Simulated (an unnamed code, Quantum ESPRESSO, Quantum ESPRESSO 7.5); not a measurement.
# Charging V(110), 4 layers, one monolayer of Li on longbridge sites

Wanted: the capacitance of V(110), 4 layers, one monolayer of Li on longbridge sites by the effective screening medium.

Program: Quantum ESPRESSO 7.5. Level of theory: plane-wave DFT, PBE, GBRV ultrasoft pseudopotentials (geometry by the unnamed code with PAW datasets; geometry under PBE). Results are calculated unless marked as measured.

## (1) Set-up

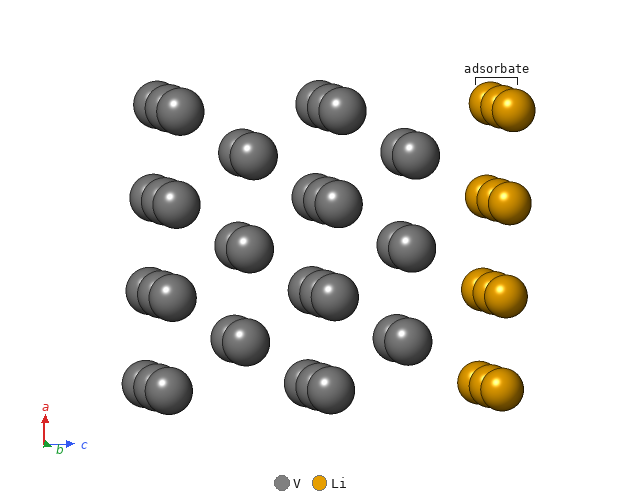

The cell as given, from the side, with the c axis across the page (vanadium grey, lithium orange). 3×2×1 cells are drawn. Some periodic images of atoms are drawn too.

The cell holds 5 atoms: 4 V and 1 Li. Its edges and angles: a = 2.615 Å, b = 2.615 Å, c = 24.406 Å, α = 90.0°, β = 90.0°, γ = 70.5°. It derives from V. Vacuum lies along c.

This run has no spin polarisation, although V can carry a moment. A spin-polarised state was not tried and may lie lower.

## (2) Relaxation with the unnamed code

The geometry comes first, from a plane-wave PAW code, so that the later runs on this slab share one structure.

input.yaml reads:

```yaml
crystal:
  lattice:
    - [2.1354624792, -1.51, 0.0]
    - [2.1354624792, 1.51, 0.0]
    - [0.0, 0.0, 24.4063874376]
  atoms:
    - { symbol: V, position: [0.0, 0.0, 0.3195884692] }
    - { symbol: V, position: [0.5, 0.5, 0.4070845185] }
    - { symbol: V, position: [0.0, 0.0, 0.4945805679] }
    - { symbol: V, position: [0.5, 0.5, 0.5820766172] }
    - { symbol: Li, position: [0.0, 0.0, 0.6791745644] }
kpoints:
  mp_grid: { grid: [12, 12, 1] }
hamiltonian:
  xc: pbe
scf:
  occupations: { method: fermi_dirac, width: 0.1 }
  convergence: { dr2_threshold: 1.0e-08 }
efield:
  axis: 3
  dipole_correction: true
  ramp_position: 0.97
  ramp_width: 0.04
relax:
  f_tol: 0.01
  constraints: [{ sites: [0, 1] }]
output:
  write_potential: true
  write_density: true
  volumetric_format: npy
```

Launch:

```bash
$ dft run input.yaml --threads 4 --pin off --max-ram 8192MiB --backend cpu --events-out ev --progress --plain --runs-dir out
```

Numbers of over 12 decimals in the logs are rounded to 6 here.

Log:

```text
Engine: dft, aarch64-unknown-linux-gnu
Pseudopotentials: kind: paw
Pseudopotential: V, paw, valence charge 13, recommended cutoff 420 eV (normal), V.paw
Pseudopotential: Li, paw, valence charge 3, recommended cutoff 420 eV (normal), Li.paw
Functional definition: PBE
  parameter kappa = 0.804
  parameter beta = 0.066725
  exchange = pbe_x(kappa = kappa, mu = beta*pi^2/3)
  correlation = pbe_c(beta = beta)
Crystal: 5 atoms, lattice volume = 157.399 Å³
Basis set: ecut = 420 eV, 3051 PW (Γ), exchange–correlation on 36×36×360 points (8 copies of the dense FFT grid, shifted against one another)
Bands: 33, of which v1, the nominal top of the filled ones, is band 28 counted from 1 (27 counted from 0)
Symmetry: 4 space group operations
Space group: Cmm2 (ITA 35), of the structure as read, at distance tolerance 5.4e-5 Å
k-points: 43 of 144
Non-local potential: V, projectors of the file, l = 0: 3, l = 1: 2, l = 2: 3, l = 3: 1
Non-local potential: Li, projectors of the file, l = 0: 3, l = 1: 2, l = 2: 1
PAW form: soft (Blöchl's): semilocal exchange-correlation on the pseudo side does not see the compensation charge
PAW one-centre angular grid: V, 590 points (default); XC on 64 Gauss nodes
PAW one-centre angular grid: Li, 110 points (default); XC on 64 Gauss nodes
Initial density: superposition of atomic densities (neutral atoms: chi_scale 0, normalization atom), corrected by the library's trained network
Initial wavefunctions: pseudopotential atomic-orbital guess
Functional: x = pbe(κ = 0.804, μ = 0.219515), c = pbe(β = 0.066725)
SCF iter   1: F=—  HF=-11852.745030 eV  |F-HF|=—  |Δ(HF+E_count)|=         —  Δρ=1.60e-2  dr2=8.51e0  ethr=1.77e-3  p=0.060 e·Å  D=6.92e-2 V/Å  ΔV_dip=-1.69 eV  dr2_dipole=5.24e0  V_vac-E_F(+/−)=3.28/4.97 eV  ⟨swp⟩=8.3  Hψ=6316  notcnv=0
efield: sawtooth ramp at fractional position 0.9700 (set: `efield.ramp_position`, or a place that a band, a saddle search or an elastic batch's reference lends), width 0.0400; the density the first Hamiltonian is built on has a dipole p = 0.060 e·Å; the dipole correction subtracts the counter field D = 6.92e-2 V/Å, which shifts the + side's vacuum level by -1.69 eV against the − side's; the planar-averaged density in the ramp window peaks in size at 8.6e-5 e/Å³
preconditioner: auto → LDOS  [metal: Δε(μ)=0.021 eV  Ē_g=2.611 eV  σ=0.100 eV  W_gap=0.05  n_scr=16 (ndim 8)  ℏωp=13.6 eV  f_vac=0.499  D(μ)=8.26/eV (n_scr^D=88)  β→1.0]
SCF iter   2: F=—  HF=-11852.684785 eV  |F-HF|=—  |Δ(HF+E_count)|=   6.02e-2  Δρ=3.34e-3  dr2=3.65e-2  ethr=1.77e-3  p=0.039 e·Å  D=4.49e-2 V/Å  ΔV_dip=-1.10 eV  dr2_dipole=3.56e-3  V_vac-E_F(+/−)=3.67/4.77 eV  ⟨swp⟩=2.0  Hψ=1896  notcnv=0
SCF iter   3: F=—  HF=-11852.685887 eV  |F-HF|=—  |Δ(HF+E_count)|=   1.10e-3  Δρ=3.66e-3  dr2=2.68e-2  ethr=6.64e-5  p=0.039 e·Å  D=4.48e-2 V/Å  ΔV_dip=-1.09 eV  dr2_dipole=1.15e-3  V_vac-E_F(+/−)=3.73/4.82 eV  ⟨swp⟩=3.1  Hψ=3143  notcnv=0
SCF iter   4: F=—  HF=-11852.681000 eV  |F-HF|=—  |Δ(HF+E_count)|=   4.89e-3  Δρ=4.39e-4  dr2=6.10e-4  ethr=4.88e-5  p=0.037 e·Å  D=4.29e-2 V/Å  ΔV_dip=-1.05 eV  dr2_dipole=2.77e-5  V_vac-E_F(+/−)=3.73/4.78 eV  ⟨swp⟩=2.2  Hψ=2382  notcnv=0
SCF iter   5: F=—  HF=-11852.681083 eV  |F-HF|=—  |Δ(HF+E_count)|=   8.32e-5  Δρ=1.12e-4  dr2=1.37e-4  ethr=1.11e-6  p=0.037 e·Å  D=4.22e-2 V/Å  ΔV_dip=-1.03 eV  dr2_dipole=5.11e-8  V_vac-E_F(+/−)=3.75/4.78 eV  ⟨swp⟩=2.3  Hψ=1978  notcnv=0
SCF iter   6: F=—  HF=-11852.681102 eV  |F-HF|=—  |Δ(HF+E_count)|=   1.89e-5  Δρ=9.53e-5  dr2=3.38e-5  ethr=2.49e-7  p=0.036 e·Å  D=4.15e-2 V/Å  ΔV_dip=-1.01 eV  dr2_dipole=1.25e-8  V_vac-E_F(+/−)=3.77/4.78 eV  ⟨swp⟩=2.0  Hψ=1865  notcnv=0
SCF iter   7: F=—  HF=-11852.681041 eV  |F-HF|=—  |Δ(HF+E_count)|=   6.12e-5  Δρ=4.37e-5  dr2=1.12e-5  ethr=6.14e-8  p=0.036 e·Å  D=4.11e-2 V/Å  ΔV_dip=-1.00 eV  dr2_dipole=1.62e-6  V_vac-E_F(+/−)=3.78/4.78 eV  ⟨swp⟩=2.7  Hψ=2344  notcnv=0
SCF iter   8: F=—  HF=-11852.681048 eV  |F-HF|=—  |Δ(HF+E_count)|=   7.17e-6  Δρ=1.78e-5  dr2=2.80e-6  ethr=2.05e-8  p=0.036 e·Å  D=4.09e-2 V/Å  ΔV_dip=-1.00 eV  dr2_dipole=5.34e-7  V_vac-E_F(+/−)=3.78/4.78 eV  ⟨swp⟩=1.7  Hψ=1689  notcnv=0
SCF iter   9: F=—  HF=-11852.681040 eV  |F-HF|=—  |Δ(HF+E_count)|=   7.86e-6  Δρ=7.78e-6  dr2=6.03e-7  ethr=5.09e-9  p=0.035 e·Å  D=4.08e-2 V/Å  ΔV_dip=-1.00 eV  dr2_dipole=2.21e-7  V_vac-E_F(+/−)=3.79/4.78 eV  ⟨swp⟩=1.8  Hψ=1560  notcnv=0
SCF iter  10: F=—  HF=-11852.681040 eV  |F-HF|=—  |Δ(HF+E_count)|=   1.15e-7  Δρ=3.64e-6  dr2=1.33e-7  ethr=1.10e-9  p=0.035 e·Å  D=4.08e-2 V/Å  ΔV_dip=-0.99 eV  dr2_dipole=5.76e-8  V_vac-E_F(+/−)=3.79/4.78 eV  ⟨swp⟩=2.1  Hψ=1820  notcnv=0
SCF iter  11: F=-11852.681040 eV  HF=-11852.681040 eV  |F-HF|=2.36e-9  |Δ(HF+E_count)|=   9.48e-9  Δρ=8.49e-7  dr2=3.50e-9  ethr=1.82e-11  p=0.035 e·Å  D=4.07e-2 V/Å  ΔV_dip=-0.99 eV  dr2_dipole=2.84e-10  V_vac-E_F(+/−)=3.79/4.78 eV  ⟨swp⟩=9.2  Hψ=10250  notcnv=0
SCF 1 converged in 11 iterations: F = -11852.681040 eV  dr2 = 3.50e-9
  greatest PAW one-centre occupation: 1.000 electrons in one spin orbital (limit 2), on the Li atom at site 4 (counted from 0), in its partial waves of l = 0
relax step   1: F+E_penalty+E_count = -11852.68104006 eV  Δ(F+E_penalty+E_count) = +0.000e0 eV  max|allowed force component| = 3.862e-1 eV/Å  Δτ_max = 0.0000 Å  (11 SCF iters, accepted)
Initial density: handed on by an earlier stage of this run
Initial wavefunctions: those handed on with the density
SCF iter   1: F=—  HF=-11852.758074 eV  |F-HF|=—  |Δ(HF+E_count)|=         —  Δρ=1.20e-2  dr2=2.19e0  ethr=3.10e-3  p=0.035 e·Å  D=4.07e-2 V/Å  ΔV_dip=-0.99 eV  dr2_dipole=2.24e-1  V_vac-E_F(+/−)=3.83/4.82 eV  ⟨swp⟩=4.1  Hψ=3699  notcnv=0
efield: sawtooth ramp at fractional position 0.9700 (set: `efield.ramp_position`, or a place that a band, a saddle search or an elastic batch's reference lends), width 0.0400; the density the first Hamiltonian is built on has a dipole p = 0.035 e·Å; the dipole correction subtracts the counter field D = 4.07e-2 V/Å, which shifts the + side's vacuum level by -0.99 eV against the − side's; the planar-averaged density in the ramp window peaks in size at 8.1e-6 e/Å³
preconditioner: auto → LDOS  [metal: Δε(μ)=0.018 eV  Ē_g=2.669 eV  σ=0.100 eV  W_gap=0.04  n_scr=16 (ndim 8)  ℏωp=13.6 eV  f_vac=0.500  D(μ)=7.34/eV (n_scr^D=66)  β→1.0]
SCF iter   2: F=—  HF=-11852.711704 eV  |F-HF|=—  |Δ(HF+E_count)|=   4.64e-2  Δρ=3.03e-3  dr2=6.61e-2  ethr=3.10e-3  p=0.037 e·Å  D=4.22e-2 V/Å  ΔV_dip=-1.03 eV  dr2_dipole=1.02e-2  V_vac-E_F(+/−)=3.75/4.78 eV  ⟨swp⟩=1.0  Hψ=1765  notcnv=0
[...]
SCF iter   6: F=—  HF=-11852.714878 eV  |F-HF|=—  |Δ(HF+E_count)|=   7.38e-6  Δρ=3.95e-5  dr2=6.29e-6  ethr=2.23e-7  p=0.036 e·Å  D=4.12e-2 V/Å  ΔV_dip=-1.01 eV  dr2_dipole=7.90e-7  V_vac-E_F(+/−)=3.79/4.79 eV  ⟨swp⟩=2.1  Hψ=1970  notcnv=0
SCF iter   7: F=—  HF=-11852.714817 eV  |F-HF|=—  |Δ(HF+E_count)|=   6.03e-5  Δρ=1.53e-5  dr2=1.28e-6  ethr=1.14e-8  p=0.036 e·Å  D=4.11e-2 V/Å  ΔV_dip=-1.00 eV  dr2_dipole=3.64e-7  V_vac-E_F(+/−)=3.79/4.79 eV  ⟨swp⟩=2.2  Hψ=2046  notcnv=0
SCF iter   8: F=—  HF=-11852.714818 eV  |F-HF|=—  |Δ(HF+E_count)|=   2.98e-7  Δρ=6.27e-6  dr2=3.90e-7  ethr=2.33e-9  p=0.036 e·Å  D=4.11e-2 V/Å  ΔV_dip=-1.00 eV  dr2_dipole=5.07e-8  V_vac-E_F(+/−)=3.79/4.79 eV  ⟨swp⟩=2.1  Hψ=1943  notcnv=0
SCF iter   9: F=—  HF=-11852.714818 eV  |F-HF|=—  |Δ(HF+E_count)|=   2.32e-8  Δρ=1.97e-6  dr2=2.79e-8  ethr=7.09e-10  p=0.036 e·Å  D=4.10e-2 V/Å  ΔV_dip=-1.00 eV  dr2_dipole=1.23e-10  V_vac-E_F(+/−)=3.79/4.79 eV  ⟨swp⟩=2.0  Hψ=1842  notcnv=0
SCF iter  10: F=-11852.714818 eV  HF=-11852.714818 eV  |F-HF|=1.27e-11  |Δ(HF+E_count)|=   1.19e-8  Δρ=1.20e-6  dr2=4.26e-9  ethr=1.82e-11  p=0.036 e·Å  D=4.10e-2 V/Å  ΔV_dip=-1.00 eV  dr2_dipole=1.23e-9  V_vac-E_F(+/−)=3.79/4.79 eV  ⟨swp⟩=10.3  Hψ=9657  notcnv=0
SCF 3 converged in 10 iterations: F = -11852.714818 eV  dr2 = 4.26e-9
relax step   3: F+E_penalty+E_count = -11852.71481771 eV  Δ(F+E_penalty+E_count) = -6.051e-3 eV  max|allowed force component| = 2.745e-2 eV/Å  Δτ_max = 0.0967 Å  (10 SCF iters, accepted)
[...]
relax step   4: F+E_penalty+E_count = -11852.71514889 eV  Δ(F+E_penalty+E_count) = -3.312e-4 eV  max|allowed force component| = 1.981e-2 eV/Å  Δτ_max = 0.0355 Å  (8 SCF iters, accepted)
SCF iter   1: F=—  HF=-11852.715416 eV  |F-HF|=—  |Δ(HF+E_count)|=         —  Δρ=6.78e-4  dr2=7.10e-3  ethr=4.41e-5  p=0.035 e·Å  D=4.00e-2 V/Å  ΔV_dip=-0.98 eV  dr2_dipole=1.66e-3  V_vac-E_F(+/−)=3.82/4.80 eV  ⟨swp⟩=1.6  Hψ=2158  notcnv=0
efield: sawtooth ramp at fractional position 0.9700 (set: `efield.ramp_position`, or a place that a band, a saddle search or an elastic batch's reference lends), width 0.0400; the density the first Hamiltonian is built on has a dipole p = 0.035 e·Å; the dipole correction subtracts the counter field D = 4.00e-2 V/Å, which shifts the + side's vacuum level by -0.98 eV against the − side's; the planar-averaged density in the ramp window peaks in size at 5.2e-6 e/Å³
preconditioner: auto → LDOS  [metal: Δε(μ)=0.008 eV  Ē_g=2.663 eV  σ=0.100 eV  W_gap=0.02  n_scr=16 (ndim 8)  ℏωp=13.6 eV  f_vac=0.503  D(μ)=7.70/eV (n_scr^D=72)  β→1.0]
SCF iter   2: F=—  HF=-11852.715303 eV  |F-HF|=—  |Δ(HF+E_count)|=   1.13e-4  Δρ=1.92e-4  dr2=4.56e-4  ethr=1.29e-5  p=0.035 e·Å  D=4.01e-2 V/Å  ΔV_dip=-0.98 eV  dr2_dipole=1.05e-4  V_vac-E_F(+/−)=3.81/4.79 eV  ⟨swp⟩=1.0  Hψ=1763  notcnv=0
SCF iter   3: F=—  HF=-11852.715288 eV  |F-HF|=—  |Δ(HF+E_count)|=   1.52e-5  Δρ=9.97e-5  dr2=4.43e-5  ethr=8.29e-7  p=0.035 e·Å  D=4.02e-2 V/Å  ΔV_dip=-0.98 eV  dr2_dipole=1.80e-6  V_vac-E_F(+/−)=3.81/4.79 eV  ⟨swp⟩=2.1  Hψ=1944  notcnv=0
SCF iter   4: F=—  HF=-11852.715227 eV  |F-HF|=—  |Δ(HF+E_count)|=   6.05e-5  Δρ=3.64e-5  dr2=7.44e-6  ethr=8.06e-8  p=0.035 e·Å  D=4.02e-2 V/Å  ΔV_dip=-0.98 eV  dr2_dipole=2.44e-8  V_vac-E_F(+/−)=3.81/4.79 eV  ⟨swp⟩=2.6  Hψ=2407  notcnv=0
SCF iter   5: F=—  HF=-11852.715219 eV  |F-HF|=—  |Δ(HF+E_count)|=   8.78e-6  Δρ=1.29e-5  dr2=8.66e-7  ethr=1.35e-8  p=0.035 e·Å  D=4.03e-2 V/Å  ΔV_dip=-0.98 eV  dr2_dipole=2.48e-8  V_vac-E_F(+/−)=3.81/4.79 eV  ⟨swp⟩=1.9  Hψ=1739  notcnv=0
SCF iter   6: F=—  HF=-11852.715219 eV  |F-HF|=—  |Δ(HF+E_count)|=   1.25e-7  Δρ=2.47e-6  dr2=3.45e-8  ethr=1.58e-9  p=0.035 e·Å  D=4.03e-2 V/Å  ΔV_dip=-0.98 eV  dr2_dipole=2.12e-8  V_vac-E_F(+/−)=3.81/4.79 eV  ⟨swp⟩=2.0  Hψ=1766  notcnv=0
SCF iter   7: F=-11852.715219 eV  HF=-11852.715219 eV  |F-HF|=2.51e-10  |Δ(HF+E_count)|=   2.51e-8  Δρ=8.81e-7  dr2=5.60e-9  ethr=1.82e-11  p=0.035 e·Å  D=4.03e-2 V/Å  ΔV_dip=-0.98 eV  dr2_dipole=2.95e-10  V_vac-E_F(+/−)=3.81/4.79 eV  ⟨swp⟩=10.1  Hψ=9451  notcnv=0
SCF 5 converged in 7 iterations: F = -11852.715219 eV  dr2 = 5.60e-9
relax step   5: F+E_penalty+E_count = -11852.71521884 eV  Δ(F+E_penalty+E_count) = -6.995e-5 eV  max|allowed force component| = 6.315e-4 eV/Å  Δτ_max = 0.0068 Å  (7 SCF iters, accepted)
NSCF: frozen V_eff on 43 k-points
the band table was solved once a step of the walk had ended and its energy, with any forces and stress, was formed, with the checks that follow a solve (6968 applications of the Hamiltonian). They found nothing against the state; the energy, forces and stress were not computed again (output.eigenvalues in the input reference)
WARN: The output density's exchange-correlation potential varies sharply where the density is thin. Do not read a vacuum level from v_tot or v_xc, or from such a field of the output density. On a cell that repeats whose density bears no net charge and no dipole along the vacuum's axis use v_es (v_loc + v_h of the components); under efield.dipole_correction with no amplitude use v_es + v_field, which holds any externa [...]
SCF converged after 7 iterations
Free energy (F): -11852.715219 eV
Harris-Foulkes:  -11852.715219 eV  (|F-HF|=2.51e-10)
Internal energy: -11852.462985 eV  (E = F + TS)
E sigma→0 (E₀):  -11852.589102 eV
Entropy (-TS):   -0.252233 eV (-50.447 meV/atom)
Fermi energy:    3.640330 eV
Dipole field:    D = 0.040266 V/Å  (p = 0.035025 e·Å, saw-weighted, corrected)
Work function:   Φ+ = 3.8106 eV   Φ− = 4.7933 eV
Levels:          The Fermi level and band energies are counted from a zero that moves with the ramp; work functions are not
--- Per-component energies (eV) ---
  E_band       = -1335.334310
  E_kinetic    = 1363.577209
  E_local      = -72981.629693  (includes V_loc(G=0)·N_el)
  E_nonlocal   = -212.985083
  E_hartree    = 35985.238234
  E_xc         = -529.657410
  E_vxc        = -671.450333  (∫ρ·V_xc dr)
  E_paw        = -4472.726634  (= ΣΔE_a)
  E_vpaw       = -804.903995  (= ΣTr[D̂ρ^β])
  E_aug_tail   = 0.001072  (compensation charges beyond the density's cutoff)
  E_efield     = 0.000705  (sawtooth field / dipole correction)
  E_vefield    = 1.580889  (∫n·V_field dr)
  E_ewald      = 28995.718614
  E_smearing   = -0.252233  (= −TS)
  E_closure    = -0.000000  (closes the sum)
  Σ components = -11852.715219   (vs F -11852.715219, Δ=0.00e0)
--- Forces (eV/Å), atoms counted from 1 ---
  atom   1  V      0.00000000     0.00000000     0.53762596
  atom   2  V     -0.00000000     0.00000000    -0.53698317
  atom   3  V     -0.00000000     0.00000000    -0.00005535
  atom   4  V      0.00000000     0.00000000     0.00006279
  atom   5  Li    -0.00000000     0.00000000    -0.00063154
  max |Σ_I F_I| component: 1.87e-5 eV/Å
--- Band table (eV; the first three rows and the last of 43) ---
  k-point 0: bands = [... 24 lower, 3.2494, 3.3949, 3.3992, 3.9017, 3.9136, 4.0857, 4.0986, 4.8494, ... 1 higher]
  k-point 1: bands = [... 24 lower, 3.2572, 3.3810, 3.4430, 3.7430, 3.8883, 4.0513, 4.1589, 4.4789, ... 1 higher]
  k-point 2: bands = [... 24 lower, 3.1660, 3.3600, 3.3950, 3.5086, 3.6590, 3.8571, 4.3572, 4.4301, ... 1 higher]
  k-point 42: bands = [... 24 lower, 2.8411, 3.6360, 4.3403, 5.0487, 5.1613, 5.4100, 5.5846, 5.7793, ... 1 higher]
--- Relaxed structure (5 steps of the walk, 5 accepted, 0 SCFs on fresh bases) ---
  F+E_penalty+E_count = -11852.71521884 eV   max|allowed force component| = 6.315e-4 eV/Å
  atoms:
    - { symbol: V, position: [0.0, 0.0, 0.3195884692] }
    - { symbol: V, position: [0.500000, 0.500000, 0.407085] }
    - { symbol: V, position: [-1.7041756001182217e-18, -1.7041756001182217e-18, 0.492790] }
    - { symbol: V, position: [0.500000, 0.500000, 0.574844] }
    - { symbol: Li, position: [-6.5724019295187105e-18, -6.5724019295187105e-18, 0.672268] }
```

Run time: 54 s. Hardware: 4 threads of Arm Neoverse N1, shared host; peak memory 0.53 GiB.

Step by step:

```tsv
step	energy less that of the first step (eV)	largest force component (eV/Å)
1	0.0000	0.3862
2	-0.0277	0.1819
3	-0.0338	0.0275
4	-0.0341	0.0198
5	-0.0342	0.0006
```

Forces are held to the 4 operations that the run works with; a distortion that breaks them can't arise in this run.

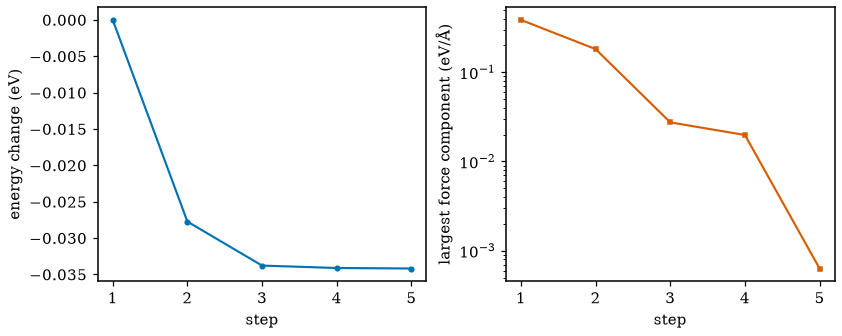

Energy and largest force along the relaxation.

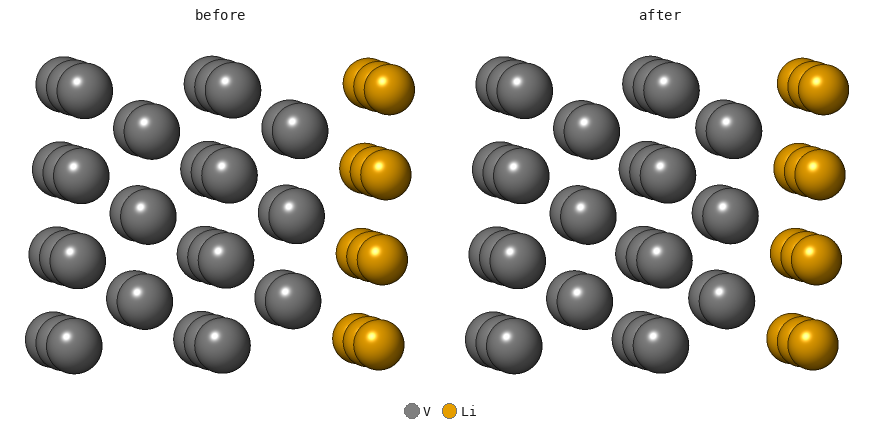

The structure before and after the relaxation, drawn at the same scale.

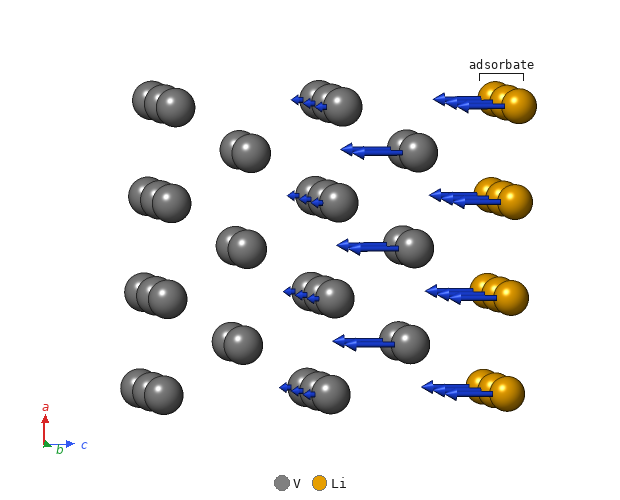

Displacements in the relaxation, exaggerated; the longest in the cell stands for 0.18 Å. 3×2×1 cells are drawn. Some periodic images of atoms are drawn too.

The atoms that moved most (Å):

```tsv
atom	dx	dy	dz	length
V4	0.000	0.000	-0.177	0.177
Li5	0.000	0.000	-0.169	0.169
V3	0.000	0.000	-0.044	0.044
```

Final coordinates:

```cif
data_structure
_symmetry_space_group_name_H-M 'P 1'
_symmetry_Int_Tables_number 1
_cell_length_a 2.6154
_cell_length_b 2.6154
_cell_length_c 24.4064
_cell_angle_alpha 90.000
_cell_angle_beta 90.000
_cell_angle_gamma 70.529
_cell_volume 157.40
loop_
_atom_site_label
_atom_site_type_symbol
_atom_site_fract_x
_atom_site_fract_y
_atom_site_fract_z
_atom_site_occupancy
V1 V 0.00000 0.00000 0.31959 1
V2 V 0.50000 0.50000 0.40708 1
V3 V 0.00000 0.00000 0.49279 1
V4 V 0.50000 0.50000 0.57484 1
Li5 Li 0.00000 0.00000 0.67227 1
```

The relaxation lowers the energy by 7 meV an atom. Held were the atoms numbered 1 and 2; the forces quoted are those on the free ones.

Read from the output:

```
free energy                     : -11852.7152 eV
energy at zero smearing         : -11852.5891 eV
smearing term TS                : 0.2522 eV
Fermi energy                    : 3.640 eV
symmetry operations             : 4
work function of the upper face : 3.811 eV
work function of the lower face : 4.793 eV
dipole along the normal         : 0.03503 e·Å
```

(Continued in part 2 of 6.)

[Logs are printed without paths, hosts, clocks, repeated set-up lines and the standing remarks that a program may print on its own settings, such as how far it seeks lower states.]

[Hosts, paths, dates, database ids (printed as entryN), source tags and the programs' standing remarks are cut or masked in the printed files.]

[Maps of the electrostatic potential energy from the unnamed code leave out the sawtooth potential of an applied field or a dipole correction, so their vacuum need not be flat; planar profiles and work functions include it.]
